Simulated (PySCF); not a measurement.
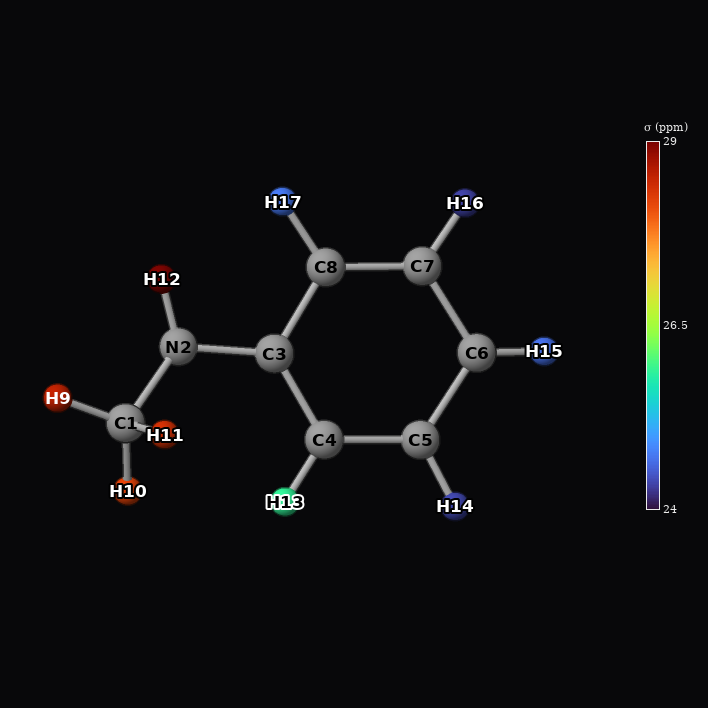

Atoms are coloured by their isotropic NMR shieldings (H only, the others grey). Geometry: a frame of a GFN2-xTB molecular-dynamics simulation, not a minimum. Level of theory: GIAO PBE0/pcSseg-1 NMR shielding, non-relativistic, gas phase (PySCF 2.14.0).

List the isotropic NMR shieldings of the H atoms.

```
atom  σ (ppm)
  H9    28.53
 H10    28.19
 H11    28.37
 H12    28.98
 H13    25.88
 H14    24.39
 H15    24.68
 H16    24.34
 H17    24.74
```

Cost: the PBE0/pcSseg-1 NMR shielding run behind this (17 atoms in its input) took 72 s of wall time on one thread (processor not recorded).
